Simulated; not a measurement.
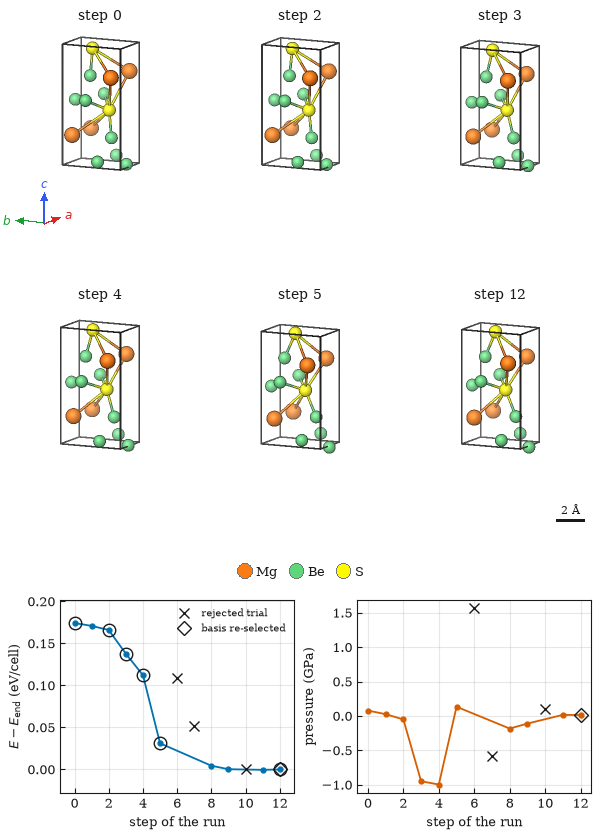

Frames of a relaxation of a crystal of MgBe$_{3}$S (a generated structure, set up in Pmc2_1), marked on the history of the run. A ball-and-stick model of the cell of the calculation, seen from a free direction.

Theory: DFT PBE, scalar-relativistic, plane waves, PAW. Set-up: plane-wave cutoff 420 eV; k-point mesh 12 × 8 × 4; occupations gaussian; smearing width 0.1 eV; no spin polarisation; cell and atoms relaxed; force threshold 0.01 eV/Å; at most 80 steps.

**What happens along the run?**

The energy falls by 0.174 eV per cell of the calculation in 8 accepted moves (12 points after the start). Largest force component: 0.069 eV/Å at the start, 0.0051 eV/Å at the end. The pressure goes from 0.08 to 0.01 GPa. The line search rejected the trial steps at points 6, 7, 10 of the run. The SCF was repeated once at an unchanged geometry on a basis and grid sized afresh for the cell, which shifted the energy by 0.4 meV per cell of the calculation at most. The largest moves relative to the cell, 0.41 Å, are those of Be atoms. By element the largest moves are Be 0.41 Å, S 0.30 Å, Mg 0.25 Å. Cell: a 3.142 → 3.160 Å (+0.6 %), b 4.734 → 4.784 Å (+1.1 %), c 9.017 → 8.524 Å (−5.5 %). Volume −3.9 %. Among the contacts that change: Mg–S 3.437 → 3.907 Å, Mg–S 3.271 → 2.950 Å, Mg–S 3.275 → 3.098 Å, Be–S 2.066 → 2.101 Å. Bond angles that change, for instance: Be–S–Be 101.2° → 70.5°, Be–S–Be 114.1° → 123.6°, Be–S–Be 117.0° → 124.0°. The space group stays Pmc2_1 (No. 26). From step 0 to 2: Mg atoms move most (0.05 Å), volume +0.2 %, energy −8.3 meV per cell of the calculation. From step 2 to 3: Be atoms move most (0.20 Å), energy −28.2 meV per cell of the calculation. From step 3 to 4: Be atoms move most (0.04 Å), volume −0.6 %, energy −25.6 meV per cell of the calculation. From step 4 to 5: Be atoms move most (0.19 Å), volume −4.0 %, energy −81.1 meV per cell of the calculation. From step 5 to 12: Mg atoms move most (0.07 Å), volume +0.5 %, energy −31.2 meV per cell of the calculation.

| step | E − E(0), meV/atom | largest force component, eV/Å | pressure, GPa | volume, Å³/atom | note |
| --- | --- | --- | --- | --- | --- |
| 0 | 0.00 | 0.0690 | 0.08 | 13.415 |  |
| 1 | -0.34 | 0.0460 | 0.03 | 13.431 |  |
| 2 | -0.83 | 0.0437 | -0.05 | 13.438 |  |
| 3 | -3.65 | 0.2656 | -0.95 | 13.431 |  |
| 4 | -6.21 | 0.2596 | -0.99 | 13.352 |  |
| 5 | -14.32 | 0.1865 | 0.14 | 12.825 |  |
| 6 | -6.53 | 0.3708 | 1.57 | 12.818 | rejected |
| 7 | -12.20 | 0.2180 | -0.58 | 13.007 | rejected |
| 8 | -16.99 | 0.0576 | -0.18 | 12.915 |  |
| 9 | -17.40 | 0.0264 | -0.11 | 12.905 |  |
| 10 | -17.37 | 0.0264 | 0.10 | 12.875 | rejected |
| 11 | -17.48 | 0.0051 | 0.02 | 12.887 |  |
| 12 | -17.44 | 0.0051 | 0.01 | 12.887 | same geometry, new basis |

Time and hardware: the PBE cell relaxation behind this (10 atoms in its input) took 9.8 min (wall time) on one thread of Arm Neoverse V2, with a peak memory of 0.6 GiB. Launch command: `dft run input.yaml --threads 1 --pin off --max-ram 2560MiB --backend cpu --events-out ev --progress --plain --runs-dir out`. The host was shared, and the program was a development build.
